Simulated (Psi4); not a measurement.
Run report: BH2Cl, excited-state calculation (part 1 of 3)

- system: BH2Cl
- method: EOM-CC2/jun-cc-pVDZ, RHF, DKH3 (Psi4 1.11)

The geometry comes from this level: GFN2-xTB.

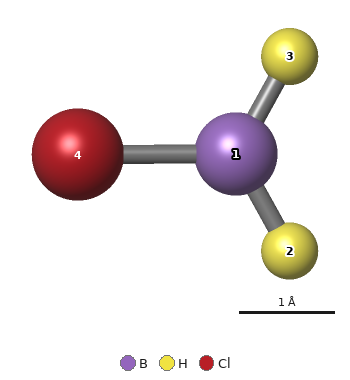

*The structure as given in the input (ball-and-stick view, seen on its broad side; atoms are numbered from 1 in the order of the input).*

Bond lengths as drawn: B–Cl 1.67 Å and B–H 1.17 Å.

## Input file (input.in)
```
memory 1.6 GB

molecule m {
  0 1
  B      0.069310     0.114420    -0.000410
  H      1.240090     0.070720     0.015540
  H     -0.512130     1.131590    -0.018950
  Cl    -0.797280    -1.316740     0.003830
  units angstrom
  symmetry c1
  no_reorient
  no_com
}

set basis jun-cc-pVDZ
set scf_type pk
set roots_per_irrep [4]
set soscf true
set relativistic dkh
set dkh_order 3

E, wfn = energy('eom-cc2', return_wfn=True)
print_variables()
```

Machine: 1 thread of AMD EPYC (Zen 3), 64 GiB of memory available, shared host.

Command:
```bash
psi4 -n 1 input.in input.out
```

## The program's output
```
Psi4 1.11 release

Relativistic analytic gradients are not implemented yet, re-routing to finite differences.

   => Loading Basis Set <=

    Name: JUN-CC-PVDZ
    Role: ORBITAL
    Keyword: BASIS

         ---------------------------------------------------------
                                   SCF
                              RHF Reference
                        1 Threads,   1525 MiB Core
         ---------------------------------------------------------

  ==> Geometry <==

    Molecular point group: c1
    Full point group: C1

    Geometry (in Angstrom), charge = 0, multiplicity = 1:

       Center              X                  Y                   Z               Mass
    ------------   -----------------  -----------------  -----------------  -----------------
         B            0.069310000000     0.114420000000    -0.000410000000    11.009305360000
         H            1.240090000000     0.070720000000     0.015540000000     1.007825032230
         H           -0.512130000000     1.131590000000    -0.018950000000     1.007825032230
         CL          -0.797280000000    -1.316740000000     0.003830000000    34.968852682000

  Running in c1 symmetry.

  Rotational constants: A =      7.97098  B =      0.20057  C =      0.19564 [cm^-1]
  Rotational constants: A = 238963.96668  B =   6012.81679  C =   5865.23561 [MHz]
  Nuclear repulsion =   38.958045577157087

  Charge       = 0
  Multiplicity = 1
  Electrons    = 24
  Nalpha       = 12
  Nbeta        = 12

  ==> Algorithm <==

  SCF Algorithm Type is PK.
  DIIS enabled.
  MOM disabled.
  Fractional occupation disabled.
  Guess Type is SAD.
  Energy threshold   = 1.00e-08
  Density threshold  = 1.00e-08
  Integral threshold = 1.00e-12

  ==> Primary Basis <==

  Basis Set: JUN-CC-PVDZ
    Blend: JUN-CC-PVDZ
    Number of shells: 24
    Number of basis functions: 50
    Number of Cartesian functions: 52
    Spherical Harmonics?: true
    Max angular momentum: 2

   => Loading Basis Set <=

    Name: (JUN-CC-PVDZ AUX)
    Role: DECON
    Keyword: BASIS_RELATIVISTIC

  ==> Integral Setup <==

  Using in-core PK algorithm.
   Calculation information:
      Number of atoms:                   4
      Number of AO shells:              24
      Number of primitives:             86
      Number of atomic orbitals:        52
      Number of basis functions:        50

      Integral cutoff                 1.00e-12
      Number of threads:                 1

  Performing in-core PK
  Using 1626900 doubles for integral storage.
  We computed 45150 shell quartets total.
  Whereas there are 45150 unique shell quartets.

  ==> DiskJK: Disk-Based J/K Matrices <==

    J tasked:                  Yes
    K tasked:                  Yes
    wK tasked:                  No
    Memory [MiB]:             1144
    Schwarz Cutoff:          1E-12

    Computing 3-order Douglas-Kroll-Hess integrals.
    Adding Douglas-Kroll-Hess corrections to the potential integrals.
  Minimum eigenvalue in the overlap matrix is 7.1287585475E-03.
  Reciprocal condition number of the overlap matrix is 1.3526426634E-03.
    Using symmetric orthogonalization.

  ==> Pre-Iterations <==

  SCF Guess: Superposition of Atomic Densities via on-the-fly atomic UHF (no occupation information).

   -------------------------
    Irrep   Nso     Nmo
   -------------------------
     A         50      50
   -------------------------
    Total      50      50
   -------------------------

  ==> Iterations <==

                        Total Energy        Delta E     RMS |[F,P]|

   @RHF iter SAD:  -486.11191185354846   -4.86112e+02   0.00000e+00
   @RHF iter   1:  -486.57107441627960   -4.59163e-01   2.03406e-03 DIIS/ADIIS
   @RHF iter   2:  -486.58079714672670   -9.72273e-03   5.56744e-04 DIIS/ADIIS
   @RHF iter   3:  -486.58181461989977   -1.01747e-03   1.86359e-04 SOSCF, nmicro=5
   @RHF iter   4:  -486.58196431109036   -1.49691e-04   1.84576e-06 SOSCF, nmicro=5
   @RHF iter   5:  -486.58196431874961   -7.65925e-09   1.16087e-08 SOSCF, nmicro=5
   @RHF iter   6:  -486.58196431874995   -3.41061e-13   8.21469e-11 SOSCF, nmicro=conv
  Energy and wave function converged.

  ==> Post-Iterations <==

    Orbital Energies [Eh]
    ---------------------

    Doubly Occupied:

       1A   -105.224916     2A    -10.640425     3A     -8.055912
       4A     -8.053495     5A     -8.052639     6A     -7.665315
       7A     -1.140662     8A     -0.711980     9A     -0.572722
      10A     -0.553101    11A     -0.496790    12A     -0.436165

    Virtual:

      13A      0.042073    14A      0.057373    15A      0.061103
      16A      0.061200    17A      0.101597    18A      0.143650
      19A      0.169880    20A      0.173137    21A      0.255367
      22A      0.267897    23A      0.309334    24A      0.323916
      25A      0.460944    26A      0.482023    27A      0.533952
      28A      0.681716    29A      0.732952    30A      0.761419
      31A      0.784283    32A      0.803524    33A      0.895610
      34A      0.936416    35A      0.947485    36A      0.948002
      37A      1.017821    38A      1.157652    39A      1.177720
      40A      1.302764    41A      1.357442    42A      1.438021
      43A      1.463724    44A      1.684664    45A      1.844573
      46A      1.963595    47A      2.081711    48A      2.306734
      49A      2.620235    50A      2.648746

    Final Occupation by Irrep:
              A
    DOCC [    12 ]
    NA   [    12 ]
    NB   [    12 ]

  @RHF Final Energy:  -486.58196431874995

   => Energetics <=

    Nuclear Repulsion Energy =             38.9580455771570868
    One-Electron Energy =                -747.8717750283794885
    Two-Electron Energy =                 222.3317651324724125
    Total Energy =                       -486.5819643187499537

Computation Completed

Properties will be evaluated at   0.000000,   0.000000,   0.000000 [a0]

Properties computed using the SCF density matrix

 Multipole Moments:

 ------------------------------------------------------------------------------------
     Multipole            Electronic (a.u.)      Nuclear  (a.u.)        Total (a.u.)
 ------------------------------------------------------------------------------------

 L = 1.  Multiply by 2.5417464519 to convert [e a0] to [Debye]
 Dipole X            :         23.7347883          -23.5823648            0.1524236
 Dipole Y            :         39.1992245          -38.9475767            0.2516478
 Dipole Z            :         -0.1135446            0.1127222           -0.0008224
 Magnitude           :                                                    0.2942112

 ------------------------------------------------------------------------------------

	total time  =          2 seconds =       0.03 minutes
   => Loading Basis Set <=

    Name: (JUN-CC-PVDZ AUX)
    Role: DECON
    Keyword: BASIS_RELATIVISTIC

 MINTS: Wrapper to libmints.

   Calculation information:
      Number of threads:                 1
      Number of atoms:                   4
      Number of AO shells:              24
      Number of SO shells:              24
      Number of primitives:             86
      Number of atomic orbitals:        52
      Number of basis functions:        50

      Number of irreps:                  1
      Integral cutoff                 1.00e-12
      Number of functions per irrep: [  50 ]

 OEINTS: Overlap, kinetic, potential, dipole, and quadrupole integrals
         stored in file 35.

      Computing two-electron integrals...done
      Computed 772788 non-zero two-electron integrals.
        Stored in file 33.

	Wfn Parameters:
	--------------------
	Wavefunction         = CC2
	Number of irreps     = 1
	Number of MOs        = 50
	Number of active MOs = 50
	AO-Basis             = NONE
	Semicanonical        = false
	Reference            = RHF
	Print Level          = 1

	IRREP	# MOs	# FZDC	# DOCC	# SOCC	# VIRT	# FZVR
	-----	-----	------	------	------	------	------
	 A	   50	    0	    12	    0	    38	    0
	Transforming integrals...
	IWL integrals will be deleted.
	(OO|OO)...
	Presorting SO-basis two-electron integrals.
	Sorting File: SO Ints (nn|nn) nbuckets = 1
	Constructing frozen core operators
	Starting first half-transformation.
	Sorting half-transformed integrals.
	First half integral transformation complete.
	Starting second half-transformation.
	Two-electron integral transformation complete.
	(OO|OV)...
	Starting second half-transformation.
	Two-electron integral transformation complete.
	(OO|VV)...
	Starting second half-transformation.
	Two-electron integral transformation complete.
	(OV|OO)...
	Starting first half-transformation.
	Sorting half-transformed integrals.
	First half integral transformation complete.
	Starting second half-transformation.
	Two-electron integral transformation complete.
	(OV|OV)...
	Starting second half-transformation.
	Two-electron integral transformation complete.
	(OV|VV)...
	Starting second half-transformation.
	Two-electron integral transformation complete.
	(VV|OO)...
	Starting first half-transformation.
	Sorting half-transformed integrals.
	First half integral transformation complete.
	Starting second half-transformation.
	Two-electron integral transformation complete.
	(VV|OV)...
	Starting second half-transformation.
	Two-electron integral transformation complete.
	(VV|VV)...
	Starting second half-transformation.
	Two-electron integral transformation complete.
	Frozen core energy     =      0.00000000000000

	Size of irrep 0 of <ab|cd> integrals:      2.085 (MW) /     16.681 (MB)
	Total:                                     2.085 (MW) /     16.681 (MB)

	Size of irrep 0 of <ia|bc> integrals:      0.658 (MW) /      5.268 (MB)
	Total:                                     0.658 (MW) /      5.268 (MB)

	Size of irrep 0 of tijab amplitudes:       0.208 (MW) /      1.663 (MB)
	Total:                                     0.208 (MW) /      1.663 (MB)

	Nuclear Rep. energy          =     38.95804557715709
	SCF energy                   =   -486.58196431874995
	One-electron energy          =   -747.87177506676983
	Two-electron energy          =    222.33176517086252
	Reference energy             =   -486.58196431875029

	total time  =          0 seconds =       0.00 minutes
            **************************
            *                        *
            *        CCENERGY        *
            *                        *
            **************************

    Nuclear Rep. energy (wfn)     =   38.958045577157087
    SCF energy          (wfn)     = -486.581964318749954
    Reference energy    (file100) = -486.581964318750295

    Input parameters:
    -----------------
    Wave function   =     CC2
    Reference wfn   =     RHF
    Brueckner       =     No
    Memory (Mbytes) =     1600.0
    Maxiter         =     50
    R_Convergence   =     1.0e-07
    E_Convergence   =     1.0e-06
    Restart         =     Yes
    DIIS            =     Yes
    AO Basis        =     NONE
    ABCD            =     NEW
    Cache Level     =     2
    Cache Type      =     LOW
    Print Level     =     1
    Num. of threads =     1
    # Amps to Print =     10
    Print MP2 Amps? =     No
    Analyze T2 Amps =     No
    Print Pair Ener =     No
    Local CC        =     No
    SCS-MP2         =     False
    SCSN-MP2        =     False
    SCS-CCSD        =     False

MP2 correlation energy -0.2320993879202642
                Solving CC Amplitude Equations
                ------------------------------
  Iter             Energy              RMS        T1Diag      D1Diag    New D1Diag    D2Diag
  ----     ---------------------    ---------   ----------  ----------  ----------   --------
     0        -0.232099387920264    0.000e+00    0.000000    0.000000    0.000000    0.116885
     1        -0.232054646816863    2.682e-02    0.005475    0.023211    0.023211    0.116885
     2        -0.233465694627427    1.006e-02    0.006902    0.029889    0.029889    0.119368
     3        -0.234004408247781    6.248e-03    0.008960    0.039931    0.039931    0.120602
     4        -0.233969533592320    1.255e-03    0.009241    0.041679    0.041679    0.120859
     5        -0.233974632732763    2.989e-04    0.009295    0.042057    0.042057    0.120893
     6        -0.233976872593880    5.741e-05    0.009301    0.042096    0.042096    0.120898
     7        -0.233976736274330    1.012e-05    0.009301    0.042098    0.042098    0.120898
     8        -0.233976642636844    2.766e-06    0.009300    0.042097    0.042097    0.120898
     9        -0.233976650540273    6.188e-07    0.009300    0.042098    0.042098    0.120898
    10        -0.233976652807692    1.746e-07    0.009300    0.042098    0.042098    0.120898
    11        -0.233976653861309    4.004e-08    0.009300    0.042098    0.042098    0.120898

    Iterations converged.

    Largest TIA Amplitudes:
             10   4         0.0317294310
             10   0         0.0228320819
             10  14         0.0126201985
              8  11         0.0064911823
             10   7         0.0063225598
             11  11        -0.0046994628
             10  17         0.0044377247
              8  16         0.0041505263
              7   8        -0.0039182828
              9  31         0.0038023125

    Largest TIjAb Amplitudes:
      9   9  13  13        -0.0266524388
     10  10  22  22        -0.0251019290
     10  10   4   4        -0.0237380849
     10  10  21  21        -0.0218876643
     10  10  17  17        -0.0195994255
     10  10  24  24        -0.0195608382
     11  11  22  22        -0.0194093452
      7   7   4   4        -0.0188005148
     11  11  24  24        -0.0183452232
      9   9  10  10        -0.0181216545

    SCF energy       (wfn)                    = -486.581964318749954
    Reference energy (file100)                = -486.581964318750295

    Opposite-spin MP2 correlation energy      =   -0.177871592227745
    Same-spin MP2 correlation energy          =   -0.054227795692519
    Singles MP2 correlation energy            =   -0.000000000000000
    MP2 correlation energy                    =   -0.232099387920264
      * MP2 total energy                      = -486.814063706670538
    CC2 correlation energy                    =   -0.233976653861309
      * CC2 total energy                      = -486.815940972611600

			**************************
			*                        *
			*         CCHBAR         *
			*                        *
			**************************

	**********************************************************
	*  CCEOM: An Equation of Motion Coupled Cluster Program  *
	**********************************************************

	Nuclear Rep. energy (wfn)     =   38.958045577157087
	SCF energy          (wfn)     = -486.581964318749954
	Reference energy    (file100) = -486.581964318750295
	CC2 energy          (file100) =   -0.233976653861309

	Input parameters:
	-----------------
	Reference wfn   =     RHF
	Reference EOM wfn=     RHF
	Memory (Mbytes) =  1600.0
	ABCD            =     NEW
	Cache Level     =    2
	Cache Type      =     LRU
	Num. of threads =     1
	Local CC        =     No

	CCEOM parameters:
	-----------------
	States sought per irrep     = A 4,
	Max. number of iterations   =    80
	Vectors stored per root     =    12
	Print HbarSS iterations?    =     0
	Excitation range for HBarSS =     2
	Eigenvalue tolerance        = 1.0e-06
	Eigenvalue toleranceSS      = 1.0e-06
	Residual vector tolerance   = 1.0e-06
	Residual vector toleranceSS = 1.0e-06
	Complex tolerance           = 1.0e-12
	Root for properties         =     4
	Sym of state for properties =      A
	Guess vectors taken from    = SINGLES
	Restart EOM CC3             = NO
	Collapse with last vector   = YES

Fae   dot Fae   total   53.1029277906
Fmi   dot Fmi   total 11444.7313834030
Fme   dot Fme   total    0.0000752140
WMBIJ dot WMBIJ total    0.0000000000
Wmbij dot Wmbij total    0.0000000000
WMbIj dot WMbIj total    0.0000000000
WmBiJ dot WmBiJ total    0.0000000000
Symmetry of ground state: A
Symmetry of excited state: A
Symmetry of right eigenvector: A
Seeking states with multiplicity of 1
Obtaining initial guess from singles-singles block of Hbar...Done.
```

Timing: the Psi4 run behind this (4 atoms in its input) needed 26 s of wall time on one thread of AMD EPYC 7R43 (Zen 3). The machine was shared with other jobs.
